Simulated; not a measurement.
## Molecular dynamics, with input and output: SnHF3 (part 1 of 4)

The run: molecular dynamics of SnHF3, SMILES [F][SnH]([F])[F]. Method and program: RKS B3LYP/def2-SVP.

One setting was made poor on purpose. It belongs to a series of runs on one base structure; here: dynamics from the start. Figures and captions count atoms from 1; the log counts them from 0 in places.

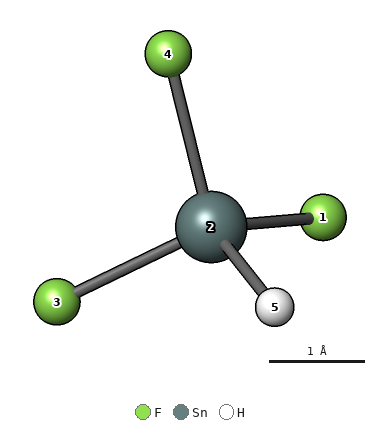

The structure as given in the input (ball-and-stick view, seen at a tilt; atoms are numbered from 1 in the order of the input). Sticks mark near contacts. Bond lengths as drawn: F–Sn 1.92 Å and H–Sn 1.70 Å.

## Input
```yaml
crystal:
  periodic: [false, false, false]
  atoms:
    - { symbol: F, position_ang: [-0.322148, -0.558489, 1.760819] }
    - { symbol: Sn, position_ang: [0.126459, -0.006791, -0.026903] }
    - { symbol: F, position_ang: [-0.802884, 1.656259, -0.295703] }
    - { symbol: F, position_ang: [-0.749782, -1.270171, -1.18331] }
    - { symbol: H, position_ang: [1.798256, 0.105591, -0.296203] }
basis:
  gaussian: { orbitals: def2-SVP }
hamiltonian:
  xc: b3lyp
md:
  timestep: 0.25
  n_steps: 150
  ensemble: nvt_langevin
  temperature: 500.0
  initial_velocities: maxwell_boltzmann
  seed: 469411
  friction: 0.5
scf:
  lower_state_search: "off"
```

Launch command:
```bash
dft run input.yaml --threads 1 --pin off --max-ram 2048MiB --backend cpu --events-out ev --progress --plain --runs-dir out
```

## Log
```
Engine: dft, aarch64-unknown-linux-gnu
Functional definition: B3LYP
  parameter a0 = 0.2
  parameter ax = 0.72
  parameter ac = 0.81
  exchange = (1 - a0 - ax)*slater_x + ax*b88_x + a0*exact_x
  correlation = (1 - ac)*vwn_rpa_c + ac*lyp_c
these checks for a lower state are left out or cut short: stability, starts, cluster_reference, orbital_swaps, neighbouring_geometries, increment
846 factors; integrals over basis functions are off by at most 3.1e-4 eV
mean field evaluation 1: about -13989.2006 eV, gradient 6.0e1 eV
mean field evaluation 2: about -13969.7881 eV, gradient 1.3e2 eV
mean field evaluation 4: about -13995.2537 eV, gradient 1.2e0 eV
mean field evaluation 8: about -13995.2889 eV, gradient 3.5e-2 eV
mean field evaluation 16: about -13995.2889 eV, gradient 9.2e-7 eV
mean field -13995.28886571 eV, -514.3173794674 hartree, gradient 9.0e-7 eV, S^2 0.000000; 0 other end points of the search recorded, 0 dependent functions left out
the calculation of the forces begins
reference -13995.28908522 eV, -514.3173875342 hartree; 25, 25 occupied and 48, 48 virtual orbitals, 846 factors
md step     0: t =     0.00 fs  T =   400.0 K  F+E_penalty+E_count = -13995.28886571 eV  E_kin = 0.258520 eV  (14 SCF iters)
these checks for a lower state are left out or cut short: stability, starts, cluster_reference, orbital_swaps, neighbouring_geometries, increment
846 factors; integrals over basis functions are off by at most 3.1e-4 eV
mean field -13995.28855440 eV, -514.3173680270 hartree, gradient 2.0e-6 eV, S^2 0.000000; 0 other end points of the search recorded, 0 dependent functions left out
the calculation of the forces begins
reference -13995.28877391 eV, -514.3173760938 hartree; 25, 25 occupied and 48, 48 virtual orbitals, 846 factors
md step     1: t =     0.25 fs  T =   383.9 K  F+E_penalty+E_count = -13995.28855440 eV  E_kin = 0.248108 eV  (14 SCF iters)
[... from here on the SCF iterations and repeated set-up lines of each step are left out, up to the last step ...]
md step     2: t =     0.50 fs  T =   389.0 K  F+E_penalty+E_count = -13995.28810071 eV  E_kin = 0.251430 eV  (13 SCF iters)
md step     3: t =     0.75 fs  T =   382.0 K  F+E_penalty+E_count = -13995.28768529 eV  E_kin = 0.246897 eV  (13 SCF iters)
md step     4: t =     1.00 fs  T =   290.2 K  F+E_penalty+E_count = -13995.28746934 eV  E_kin = 0.187552 eV  (13 SCF iters)
md step     5: t =     1.25 fs  T =   362.7 K  F+E_penalty+E_count = -13995.28726705 eV  E_kin = 0.234394 eV  (13 SCF iters)
md step     6: t =     1.50 fs  T =   288.1 K  F+E_penalty+E_count = -13995.28701433 eV  E_kin = 0.186192 eV  (13 SCF iters)
md step     7: t =     1.75 fs  T =   328.8 K  F+E_penalty+E_count = -13995.28701325 eV  E_kin = 0.212474 eV  (13 SCF iters)
md step     8: t =     2.00 fs  T =   138.0 K  F+E_penalty+E_count = -13995.28711915 eV  E_kin = 0.089162 eV  (14 SCF iters)
md step     9: t =     2.25 fs  T =   249.0 K  F+E_penalty+E_count = -13995.28708337 eV  E_kin = 0.160913 eV  (14 SCF iters)
md step    10: t =     2.50 fs  T =   240.9 K  F+E_penalty+E_count = -13995.28679026 eV  E_kin = 0.155722 eV  (14 SCF iters)
md step    11: t =     2.75 fs  T =   510.4 K  F+E_penalty+E_count = -13995.28619591 eV  E_kin = 0.329866 eV  (14 SCF iters)
md step    12: t =     3.00 fs  T =   659.7 K  F+E_penalty+E_count = -13995.28474760 eV  E_kin = 0.426387 eV  (21 SCF iters)
md step    13: t =     3.25 fs  T =   684.0 K  F+E_penalty+E_count = -13995.28247219 eV  E_kin = 0.442050 eV  (21 SCF iters)
md step    14: t =     3.50 fs  T =   523.5 K  F+E_penalty+E_count = -13995.28096991 eV  E_kin = 0.338349 eV  (14 SCF iters)
md step    15: t =     3.75 fs  T =   552.3 K  F+E_penalty+E_count = -13995.28069069 eV  E_kin = 0.356934 eV  (14 SCF iters)
md step    16: t =     4.00 fs  T =   610.9 K  F+E_penalty+E_count = -13995.28079425 eV  E_kin = 0.394807 eV  (14 SCF iters)
md step    17: t =     4.25 fs  T =   701.9 K  F+E_penalty+E_count = -13995.28022141 eV  E_kin = 0.453616 eV  (14 SCF iters)
md step    18: t =     4.50 fs  T =   582.3 K  F+E_penalty+E_count = -13995.27900623 eV  E_kin = 0.376321 eV  (14 SCF iters)
md step    19: t =     4.75 fs  T =   510.2 K  F+E_penalty+E_count = -13995.27757859 eV  E_kin = 0.329753 eV  (14 SCF iters)
md step    20: t =     5.00 fs  T =   602.9 K  F+E_penalty+E_count = -13995.27605412 eV  E_kin = 0.389644 eV  (13 SCF iters)
md step    21: t =     5.25 fs  T =   632.0 K  F+E_penalty+E_count = -13995.27433958 eV  E_kin = 0.408469 eV  (14 SCF iters)
md step    22: t =     5.50 fs  T =   713.8 K  F+E_penalty+E_count = -13995.27228769 eV  E_kin = 0.461314 eV  (14 SCF iters)
md step    23: t =     5.75 fs  T =   597.5 K  F+E_penalty+E_count = -13995.26989819 eV  E_kin = 0.386160 eV  (14 SCF iters)
md step    24: t =     6.00 fs  T =   683.9 K  F+E_penalty+E_count = -13995.26772306 eV  E_kin = 0.442015 eV  (14 SCF iters)
md step    25: t =     6.25 fs  T =   941.5 K  F+E_penalty+E_count = -13995.26668359 eV  E_kin = 0.608503 eV  (14 SCF iters)
md step    26: t =     6.50 fs  T =   793.7 K  F+E_penalty+E_count = -13995.26553375 eV  E_kin = 0.512982 eV  (14 SCF iters)
md step    27: t =     6.75 fs  T =   771.5 K  F+E_penalty+E_count = -13995.26218202 eV  E_kin = 0.498626 eV  (14 SCF iters)
md step    28: t =     7.00 fs  T =   443.5 K  F+E_penalty+E_count = -13995.25751004 eV  E_kin = 0.286615 eV  (14 SCF iters)
md step    29: t =     7.25 fs  T =   561.1 K  F+E_penalty+E_count = -13995.25349956 eV  E_kin = 0.362645 eV  (14 SCF iters)
md step    30: t =     7.50 fs  T =   535.1 K  F+E_penalty+E_count = -13995.25077907 eV  E_kin = 0.345808 eV  (14 SCF iters)
md step    31: t =     7.75 fs  T =   593.7 K  F+E_penalty+E_count = -13995.25026234 eV  E_kin = 0.383690 eV  (13 SCF iters)
md step    32: t =     8.00 fs  T =   528.2 K  F+E_penalty+E_count = -13995.25155464 eV  E_kin = 0.341348 eV  (14 SCF iters)
md step    33: t =     8.25 fs  T =   752.5 K  F+E_penalty+E_count = -13995.25309420 eV  E_kin = 0.486337 eV  (14 SCF iters)
md step    34: t =     8.50 fs  T =   638.7 K  F+E_penalty+E_count = -13995.25559135 eV  E_kin = 0.412781 eV  (14 SCF iters)
md step    35: t =     8.75 fs  T =   474.0 K  F+E_penalty+E_count = -13995.25813885 eV  E_kin = 0.306327 eV  (14 SCF iters)
md step    36: t =     9.00 fs  T =   585.5 K  F+E_penalty+E_count = -13995.25911728 eV  E_kin = 0.378418 eV  (14 SCF iters)
md step    37: t =     9.25 fs  T =   573.8 K  F+E_penalty+E_count = -13995.26108436 eV  E_kin = 0.370846 eV  (14 SCF iters)
md step    38: t =     9.50 fs  T =   417.9 K  F+E_penalty+E_count = -13995.26436104 eV  E_kin = 0.270089 eV  (14 SCF iters)
md step    39: t =     9.75 fs  T =   428.3 K  F+E_penalty+E_count = -13995.26760896 eV  E_kin = 0.276784 eV  (14 SCF iters)
md step    40: t =    10.00 fs  T =   447.6 K  F+E_penalty+E_count = -13995.27109964 eV  E_kin = 0.289252 eV  (21 SCF iters)
md step    41: t =    10.25 fs  T =   629.4 K  F+E_penalty+E_count = -13995.27401892 eV  E_kin = 0.406793 eV  (21 SCF iters)
md step    42: t =    10.50 fs  T =   502.6 K  F+E_penalty+E_count = -13995.27491207 eV  E_kin = 0.324858 eV  (20 SCF iters)
md step    43: t =    10.75 fs  T =   459.5 K  F+E_penalty+E_count = -13995.27379025 eV  E_kin = 0.296967 eV  (20 SCF iters)
md step    44: t =    11.00 fs  T =   678.5 K  F+E_penalty+E_count = -13995.27099987 eV  E_kin = 0.438535 eV  (20 SCF iters)
md step    45: t =    11.25 fs  T =   686.6 K  F+E_penalty+E_count = -13995.26618757 eV  E_kin = 0.443766 eV  (20 SCF iters)
md step    46: t =    11.50 fs  T =   708.6 K  F+E_penalty+E_count = -13995.25935392 eV  E_kin = 0.457960 eV  (20 SCF iters)
md step    47: t =    11.75 fs  T =   669.1 K  F+E_penalty+E_count = -13995.25015168 eV  E_kin = 0.432421 eV  (20 SCF iters)
md step    48: t =    12.00 fs  T =   675.7 K  F+E_penalty+E_count = -13995.24046830 eV  E_kin = 0.436707 eV  (20 SCF iters)
md step    49: t =    12.25 fs  T =   613.2 K  F+E_penalty+E_count = -13995.23079985 eV  E_kin = 0.396289 eV  (20 SCF iters)
md step    50: t =    12.50 fs  T =   671.0 K  F+E_penalty+E_count = -13995.21869834 eV  E_kin = 0.433653 eV  (21 SCF iters)
md step    51: t =    12.75 fs  T =   501.6 K  F+E_penalty+E_count = -13995.20583075 eV  E_kin = 0.324196 eV  (21 SCF iters)
md step    52: t =    13.00 fs  T =   495.7 K  F+E_penalty+E_count = -13995.19595675 eV  E_kin = 0.320359 eV  (14 SCF iters)
md step    53: t =    13.25 fs  T =   353.4 K  F+E_penalty+E_count = -13995.18990509 eV  E_kin = 0.228377 eV  (14 SCF iters)
md step    54: t =    13.50 fs  T =   356.3 K  F+E_penalty+E_count = -13995.18751557 eV  E_kin = 0.230308 eV  (14 SCF iters)
md step    55: t =    13.75 fs  T =   261.8 K  F+E_penalty+E_count = -13995.18592095 eV  E_kin = 0.169230 eV  (14 SCF iters)
md step    56: t =    14.00 fs  T =   547.1 K  F+E_penalty+E_count = -13995.18434083 eV  E_kin = 0.353573 eV  (14 SCF iters)
md step    57: t =    14.25 fs  T =   458.1 K  F+E_penalty+E_count = -13995.18223275 eV  E_kin = 0.296085 eV  (15 SCF iters)
md step    58: t =    14.50 fs  T =   284.2 K  F+E_penalty+E_count = -13995.18173958 eV  E_kin = 0.183701 eV  (14 SCF iters)
md step    59: t =    14.75 fs  T =   234.6 K  F+E_penalty+E_count = -13995.18206817 eV  E_kin = 0.151641 eV  (14 SCF iters)
md step    60: t =    15.00 fs  T =   251.0 K  F+E_penalty+E_count = -13995.18023754 eV  E_kin = 0.162195 eV  (14 SCF iters)
md step    61: t =    15.25 fs  T =   420.2 K  F+E_penalty+E_count = -13995.17906470 eV  E_kin = 0.271589 eV  (14 SCF iters)
md step    62: t =    15.50 fs  T =   298.1 K  F+E_penalty+E_count = -13995.17987661 eV  E_kin = 0.192646 eV  (14 SCF iters)
md step    63: t =    15.75 fs  T =   290.7 K  F+E_penalty+E_count = -13995.18251894 eV  E_kin = 0.187847 eV  (14 SCF iters)
md step    64: t =    16.00 fs  T =   408.7 K  F+E_penalty+E_count = -13995.18712152 eV  E_kin = 0.264147 eV  (21 SCF iters)
md step    65: t =    16.25 fs  T =   400.9 K  F+E_penalty+E_count = -13995.19153171 eV  E_kin = 0.259122 eV  (21 SCF iters)
md step    66: t =    16.50 fs  T =   434.5 K  F+E_penalty+E_count = -13995.19695622 eV  E_kin = 0.280803 eV  (14 SCF iters)
md step    67: t =    16.75 fs  T =   643.5 K  F+E_penalty+E_count = -13995.20472246 eV  E_kin = 0.415908 eV  (21 SCF iters)
md step    68: t =    17.00 fs  T =   476.9 K  F+E_penalty+E_count = -13995.21175694 eV  E_kin = 0.308189 eV  (20 SCF iters)
md step    69: t =    17.25 fs  T =   536.2 K  F+E_penalty+E_count = -13995.21712830 eV  E_kin = 0.346537 eV  (20 SCF iters)
md step    70: t =    17.50 fs  T =   443.1 K  F+E_penalty+E_count = -13995.22132787 eV  E_kin = 0.286368 eV  (20 SCF iters)
md step    71: t =    17.75 fs  T =   564.1 K  F+E_penalty+E_count = -13995.22451660 eV  E_kin = 0.364557 eV  (14 SCF iters)
md step    72: t =    18.00 fs  T =   635.0 K  F+E_penalty+E_count = -13995.22816115 eV  E_kin = 0.410412 eV  (14 SCF iters)
md step    73: t =    18.25 fs  T =   717.4 K  F+E_penalty+E_count = -13995.23175954 eV  E_kin = 0.463639 eV  (14 SCF iters)
md step    74: t =    18.50 fs  T =   751.8 K  F+E_penalty+E_count = -13995.23470141 eV  E_kin = 0.485883 eV  (14 SCF iters)
md step    75: t =    18.75 fs  T =   770.0 K  F+E_penalty+E_count = -13995.23688822 eV  E_kin = 0.497639 eV  (14 SCF iters)
md step    76: t =    19.00 fs  T =   960.5 K  F+E_penalty+E_count = -13995.23865038 eV  E_kin = 0.620803 eV  (14 SCF iters)
md step    77: t =    19.25 fs  T =   661.9 K  F+E_penalty+E_count = -13995.23963916 eV  E_kin = 0.427767 eV  (14 SCF iters)
md step    78: t =    19.50 fs  T =   656.6 K  F+E_penalty+E_count = -13995.23951529 eV  E_kin = 0.424360 eV  (14 SCF iters)
md step    79: t =    19.75 fs  T =   435.3 K  F+E_penalty+E_count = -13995.23911179 eV  E_kin = 0.281355 eV  (14 SCF iters)
md step    80: t =    20.00 fs  T =   388.1 K  F+E_penalty+E_count = -13995.23927616 eV  E_kin = 0.250840 eV  (14 SCF iters)
md step    81: t =    20.25 fs  T =   391.7 K  F+E_penalty+E_count = -13995.23962027 eV  E_kin = 0.253154 eV  (13 SCF iters)
md step    82: t =    20.50 fs  T =   418.6 K  F+E_penalty+E_count = -13995.23997748 eV  E_kin = 0.270515 eV  (14 SCF iters)
md step    83: t =    20.75 fs  T =   527.8 K  F+E_penalty+E_count = -13995.24227210 eV  E_kin = 0.341093 eV  (14 SCF iters)
md step    84: t =    21.00 fs  T =   643.4 K  F+E_penalty+E_count = -13995.24532623 eV  E_kin = 0.415830 eV  (20 SCF iters)
md step    85: t =    21.25 fs  T =   650.6 K  F+E_penalty+E_count = -13995.24733121 eV  E_kin = 0.420455 eV  (15 SCF iters)
md step    86: t =    21.50 fs  T =   614.3 K  F+E_penalty+E_count = -13995.24849258 eV  E_kin = 0.396995 eV  (14 SCF iters)
md step    87: t =    21.75 fs  T =   771.7 K  F+E_penalty+E_count = -13995.24878547 eV  E_kin = 0.498725 eV  (20 SCF iters)
md step    88: t =    22.00 fs  T =   701.2 K  F+E_penalty+E_count = -13995.24783013 eV  E_kin = 0.453153 eV  (21 SCF iters)
md step    89: t =    22.25 fs  T =   734.2 K  F+E_penalty+E_count = -13995.24562208 eV  E_kin = 0.474510 eV  (21 SCF iters)
md step    90: t =    22.50 fs  T =   568.5 K  F+E_penalty+E_count = -13995.24238346 eV  E_kin = 0.367446 eV  (21 SCF iters)
md step    91: t =    22.75 fs  T =   663.3 K  F+E_penalty+E_count = -13995.23784790 eV  E_kin = 0.428670 eV  (21 SCF iters)
md step    92: t =    23.00 fs  T =   871.4 K  F+E_penalty+E_count = -13995.22913223 eV  E_kin = 0.563155 eV  (21 SCF iters)
md step    93: t =    23.25 fs  T =   947.6 K  F+E_penalty+E_count = -13995.21831551 eV  E_kin = 0.612461 eV  (21 SCF iters)
md step    94: t =    23.50 fs  T =   832.5 K  F+E_penalty+E_count = -13995.20892830 eV  E_kin = 0.538021 eV  (21 SCF iters)
md step    95: t =    23.75 fs  T =   796.9 K  F+E_penalty+E_count = -13995.19903771 eV  E_kin = 0.515036 eV  (21 SCF iters)
md step    96: t =    24.00 fs  T =   720.5 K  F+E_penalty+E_count = -13995.18851759 eV  E_kin = 0.465642 eV  (21 SCF iters)
md step    97: t =    24.25 fs  T =   579.1 K  F+E_penalty+E_count = -13995.18400910 eV  E_kin = 0.374294 eV  (14 SCF iters)
md step    98: t =    24.50 fs  T =   467.8 K  F+E_penalty+E_count = -13995.18576865 eV  E_kin = 0.302336 eV  (14 SCF iters)
md step    99: t =    24.75 fs  T =   390.4 K  F+E_penalty+E_count = -13995.18695101 eV  E_kin = 0.252345 eV  (13 SCF iters)
md step   100: t =    25.00 fs  T =   261.0 K  F+E_penalty+E_count = -13995.18744640 eV  E_kin = 0.168663 eV  (13 SCF iters)
md step   101: t =    25.25 fs  T =   302.2 K  F+E_penalty+E_count = -13995.18729090 eV  E_kin = 0.195322 eV  (13 SCF iters)
md step   102: t =    25.50 fs  T =   377.4 K  F+E_penalty+E_count = -13995.18745774 eV  E_kin = 0.243939 eV  (13 SCF iters)
md step   103: t =    25.75 fs  T =   307.0 K  F+E_penalty+E_count = -13995.18894612 eV  E_kin = 0.198422 eV  (13 SCF iters)
md step   104: t =    26.00 fs  T =   295.2 K  F+E_penalty+E_count = -13995.19117398 eV  E_kin = 0.190798 eV  (13 SCF iters)
md step   105: t =    26.25 fs  T =   363.0 K  F+E_penalty+E_count = -13995.19494090 eV  E_kin = 0.234608 eV  (13 SCF iters)
md step   106: t =    26.50 fs  T =   475.7 K  F+E_penalty+E_count = -13995.20010873 eV  E_kin = 0.307460 eV  (14 SCF iters)
md step   107: t =    26.75 fs  T =   422.5 K  F+E_penalty+E_count = -13995.20559525 eV  E_kin = 0.273064 eV  (14 SCF iters)
md step   108: t =    27.00 fs  T =   824.4 K  F+E_penalty+E_count = -13995.21169616 eV  E_kin = 0.532816 eV  (21 SCF iters)
md step   109: t =    27.25 fs  T =   833.3 K  F+E_penalty+E_count = -13995.21636748 eV  E_kin = 0.538545 eV  (22 SCF iters)
md step   110: t =    27.50 fs  T =   922.7 K  F+E_penalty+E_count = -13995.21872381 eV  E_kin = 0.596328 eV  (14 SCF iters)
md step   111: t =    27.75 fs  T =  1095.1 K  F+E_penalty+E_count = -13995.22311953 eV  E_kin = 0.707738 eV  (22 SCF iters)
md step   112: t =    28.00 fs  T =  1012.7 K  F+E_penalty+E_count = -13995.22713604 eV  E_kin = 0.654499 eV  (21 SCF iters)
md step   113: t =    28.25 fs  T =   798.5 K  F+E_penalty+E_count = -13995.22770807 eV  E_kin = 0.516091 eV  (14 SCF iters)
md step   114: t =    28.50 fs  T =   574.0 K  F+E_penalty+E_count = -13995.22740830 eV  E_kin = 0.370961 eV  (14 SCF iters)
md step   115: t =    28.75 fs  T =   461.1 K  F+E_penalty+E_count = -13995.22684952 eV  E_kin = 0.298025 eV  (15 SCF iters)
md step   116: t =    29.00 fs  T =   566.7 K  F+E_penalty+E_count = -13995.22658142 eV  E_kin = 0.366272 eV  (14 SCF iters)
md step   117: t =    29.25 fs  T =   619.8 K  F+E_penalty+E_count = -13995.22746016 eV  E_kin = 0.400581 eV  (14 SCF iters)
md step   118: t =    29.50 fs  T =   674.3 K  F+E_penalty+E_count = -13995.22878772 eV  E_kin = 0.435800 eV  (14 SCF iters)
md step   119: t =    29.75 fs  T =   663.5 K  F+E_penalty+E_count = -13995.23016608 eV  E_kin = 0.428846 eV  (14 SCF iters)
md step   120: t =    30.00 fs  T =   816.5 K  F+E_penalty+E_count = -13995.23079688 eV  E_kin = 0.527684 eV  (14 SCF iters)
md step   121: t =    30.25 fs  T =  1019.1 K  F+E_penalty+E_count = -13995.23037947 eV  E_kin = 0.658660 eV  (15 SCF iters)
md step   122: t =    30.50 fs  T =  1096.7 K  F+E_penalty+E_count = -13995.22923298 eV  E_kin = 0.708810 eV  (14 SCF iters)
md step   123: t =    30.75 fs  T =  1091.9 K  F+E_penalty+E_count = -13995.22777829 eV  E_kin = 0.705696 eV  (14 SCF iters)
md step   124: t =    31.00 fs  T =   794.6 K  F+E_penalty+E_count = -13995.22816957 eV  E_kin = 0.513562 eV  (13 SCF iters)
md step   125: t =    31.25 fs  T =   707.9 K  F+E_penalty+E_count = -13995.22967826 eV  E_kin = 0.457487 eV  (13 SCF iters)
md step   126: t =    31.50 fs  T =   635.1 K  F+E_penalty+E_count = -13995.23007166 eV  E_kin = 0.410441 eV  (13 SCF iters)
md step   127: t =    31.75 fs  T =   625.4 K  F+E_penalty+E_count = -13995.22977192 eV  E_kin = 0.404188 eV  (13 SCF iters)
md step   128: t =    32.00 fs  T =   551.6 K  F+E_penalty+E_count = -13995.22965762 eV  E_kin = 0.356471 eV  (13 SCF iters)
md step   129: t =    32.25 fs  T =   704.1 K  F+E_penalty+E_count = -13995.22916302 eV  E_kin = 0.455088 eV  (14 SCF iters)
md step   130: t =    32.50 fs  T =   643.1 K  F+E_penalty+E_count = -13995.22833429 eV  E_kin = 0.415606 eV  (14 SCF iters)
md step   131: t =    32.75 fs  T =   458.8 K  F+E_penalty+E_count = -13995.22738683 eV  E_kin = 0.296549 eV  (14 SCF iters)
md step   132: t =    33.00 fs  T =   589.2 K  F+E_penalty+E_count = -13995.22592362 eV  E_kin = 0.380797 eV  (14 SCF iters)
md step   133: t =    33.25 fs  T =   538.9 K  F+E_penalty+E_count = -13995.22470419 eV  E_kin = 0.348307 eV  (13 SCF iters)
md step   134: t =    33.50 fs  T =   570.4 K  F+E_penalty+E_count = -13995.22515140 eV  E_kin = 0.368679 eV  (13 SCF iters)
md step   135: t =    33.75 fs  T =   465.1 K  F+E_penalty+E_count = -13995.22543613 eV  E_kin = 0.300614 eV  (13 SCF iters)
md step   136: t =    34.00 fs  T =   594.8 K  F+E_penalty+E_count = -13995.22385824 eV  E_kin = 0.384439 eV  (14 SCF iters)
md step   137: t =    34.25 fs  T =   506.5 K  F+E_penalty+E_count = -13995.22170050 eV  E_kin = 0.327373 eV  (14 SCF iters)
md step   138: t =    34.50 fs  T =   494.5 K  F+E_penalty+E_count = -13995.21992787 eV  E_kin = 0.319624 eV  (14 SCF iters)
md step   139: t =    34.75 fs  T =   468.4 K  F+E_penalty+E_count = -13995.21969954 eV  E_kin = 0.302724 eV  (13 SCF iters)
md step   140: t =    35.00 fs  T =   563.3 K  F+E_penalty+E_count = -13995.22008988 eV  E_kin = 0.364068 eV  (13 SCF iters)
md step   141: t =    35.25 fs  T =   723.0 K  F+E_penalty+E_count = -13995.22186679 eV  E_kin = 0.467277 eV  (13 SCF iters)
md step   142: t =    35.50 fs  T =   738.7 K  F+E_penalty+E_count = -13995.22589784 eV  E_kin = 0.477401 eV  (13 SCF iters)
md step   143: t =    35.75 fs  T =   580.0 K  F+E_penalty+E_count = -13995.23047852 eV  E_kin = 0.374842 eV  (14 SCF iters)
md step   144: t =    36.00 fs  T =   808.2 K  F+E_penalty+E_count = -13995.23391706 eV  E_kin = 0.522344 eV  (14 SCF iters)
md step   145: t =    36.25 fs  T =   904.2 K  F+E_penalty+E_count = -13995.23612054 eV  E_kin = 0.584382 eV  (14 SCF iters)
md step   146: t =    36.50 fs  T =   820.5 K  F+E_penalty+E_count = -13995.23794274 eV  E_kin = 0.530276 eV  (22 SCF iters)
md step   147: t =    36.75 fs  T =   742.0 K  F+E_penalty+E_count = -13995.23986275 eV  E_kin = 0.479579 eV  (21 SCF iters)
md step   148: t =    37.00 fs  T =   673.3 K  F+E_penalty+E_count = -13995.24172551 eV  E_kin = 0.435135 eV  (21 SCF iters)
md step   149: t =    37.25 fs  T =   566.7 K  F+E_penalty+E_count = -13995.24193726 eV  E_kin = 0.366234 eV  (21 SCF iters)
these checks for a lower state are left out or cut short: stability, starts, cluster_reference, orbital_swaps, neighbouring_geometries, increment
846 factors; integrals over basis functions are off by at most 3.0e-4 eV
mean field -13995.23984945 eV, -514.3155781530 hartree, gradient 2.1e-6 eV, S^2 0.000000; 0 other end points of the search recorded, 0 dependent functions left out
the calculation of the forces begins
reference -13995.24006838 eV, -514.3155861984 hartree; 25, 25 occupied and 48, 48 virtual orbitals, 846 factors
md step   150: t =    37.50 fs  T =   584.8 K  F+E_penalty+E_count = -13995.23984945 eV  E_kin = 0.377981 eV  (21 SCF iters)
```

Timing: the B3LYP/def2-SVP dynamics run behind this (5 atoms in its input) took 4 min (wall time) on one thread of Arm Neoverse V2, with a peak memory of 0.12 GiB. The host was shared with other jobs. The program was a development build.
